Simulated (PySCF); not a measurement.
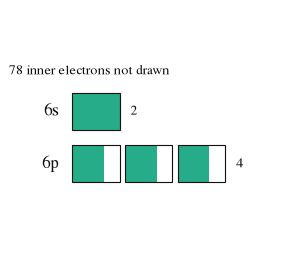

**Figure 1.** The outer shells of the nominal configuration: a box for each of the 2l + 1 orbitals, shaded by the share of the shell that is filled, with the electron count at the right.

**Bi⁻: atomic calculation**

- system: Bi⁻, configuration 1s2 2s2 2p6 3s2 3p6 3d10 4s2 4p6 4d10 4f14 5s2 5p6 5d10 6s2 6p4, multiplicity 3.
- method: unrestricted r2SCAN, aug-cc-pVTZ-DK3, spin-free X2C-1e, Gaussian nucleus (PySCF)

**Output (extracts)**
```
damping factor = 0
level_shift factor = 0
DIIS = <class 'pyscf.scf.diis.CDIIS'>
diis_start_cycle = 1
diis_space = 10
diis_damp = 0
SCF conv_tol = 1e-09
SCF conv_tol_grad = None
number electrons alpha = 43  beta = 41
XC functionals = R2SCAN
    J. W. Furness, A. D. Kaplan, J. Ning, J. P. Perdew, and J. Sun.,  J. Phys. Chem. Lett. 11, 8208-8215 (2020)
    J. W. Furness, A. D. Kaplan, J. Ning, J. P. Perdew, and J. Sun.,  J. Phys. Chem. Lett. 11, 9248-9248 (2020)
    J. W. Furness, A. D. Kaplan, J. Ning, J. P. Perdew, and J. Sun.,  J. Phys. Chem. Lett. 11, 8208-8215 (2020)
    J. W. Furness, A. D. Kaplan, J. Ning, J. P. Perdew, and J. Sun.,  J. Phys. Chem. Lett. 11, 9248-9248 (2020)
cycle= 1 E= -21533.3722382068  delta_E= -0.011  |g|= 0.0173  |ddm|= 0.468
cycle= 2 E= -21533.3724493551  delta_E= -0.000211  |g|= 0.0128  |ddm|= 0.11
cycle= 3 E= -21533.3726046896  delta_E= -0.000155  |g|= 0.00804  |ddm|= 0.0428
cycle= 4 E= -21533.3726379017  delta_E= -3.32e-05  |g|= 0.0013  |ddm|= 0.0129
cycle= 5 E= -21533.3726452897  delta_E= -7.39e-06  |g|= 0.000295  |ddm|= 0.0128
cycle= 6 E= -21533.3726460515  delta_E= -7.62e-07  |g|= 7.79e-05  |ddm|= 0.00468
cycle= 7 E= -21533.3726460864  delta_E= -3.5e-08  |g|= 7.91e-06  |ddm|= 0.00114
cycle= 8 E= -21533.3726460868  delta_E= -3.42e-10  |g|= 1.34e-06  |ddm|= 0.00014
converged SCF energy = -21533.3726460868  <S^2> = 2.0155324  2S+1 = 3.0103371
```

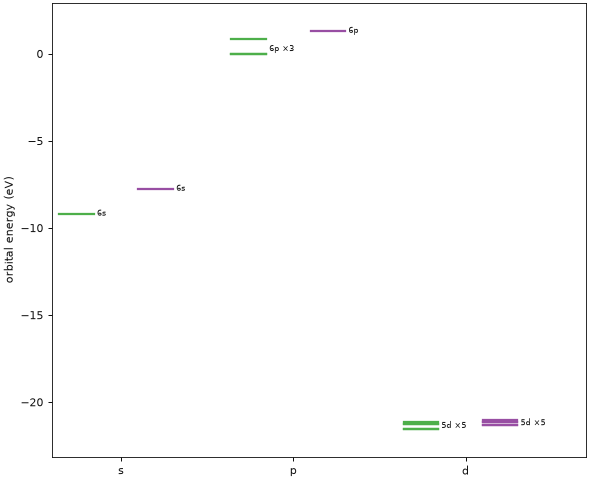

**Figure 2.** Orbital energies of the mean field, from the top down to −21.5 eV, by angular momentum, α spin at the left of each column and β at the right; ×n counts the orbitals under one label. The highest filled orbital is 6p β at 1.31 eV, the lowest empty one p β at 2.12 eV. A filled level above zero isn't a property of the atom (see the remarks).

**Input file**
```python
from pyscf import gto, scf, dft, mp, cc
import basis_set_exchange as bse
mol = gto.M(atom="Bi 0 0 0", charge=-1, spin=2, symmetry="D2h",
            basis=gto.basis.parse(bse.get_basis("aug-cc-pVTZ-DK3", elements=["Bi"], fmt="nwchem")),
            nucmod="G")
mf = dft.UKS(mol, xc="R2SCAN").sfx2c1e()
mf.irrep_nelec = {'Ag': (12, 12), 'B1g': (3, 3), 'B2g': (3, 3), 'B3g': (3, 3), 'Au': (1, 1), 'B1u': (7, 6), 'B2u': (7, 7), 'B3u': (7, 6)}
mf.kernel()
```

The script is an equivalent of what the driver set up; the driver started from orbitals of its own, so the log can be shorter than this script's would be, and it computed the properties (radii, ⟨L²⟩, response) afterwards. It held the occupations shell by shell, which the script's counts by irreducible representation don't always enforce.

**Results in brief**

| quantity | value |
| --- | --- |
| outcome | converged; a filled orbital lies above zero |
| total energy | −21533.3726 hartree |
| ⟨S²⟩ | 2.016 |
| ⟨L²⟩ | 2.04 |
| SCF iterations | 8 |
| hardware | 1 CPU thread, shared host |
| CPU time | 7.5 s (integrals apart) |

**Remarks**

The highest filled orbital (6p, 1.31 eV) lies above zero. That is common for anions, where the functional's self-interaction leaves the outer electrons unbound; only the finite basis holds them, so such levels depend on it.
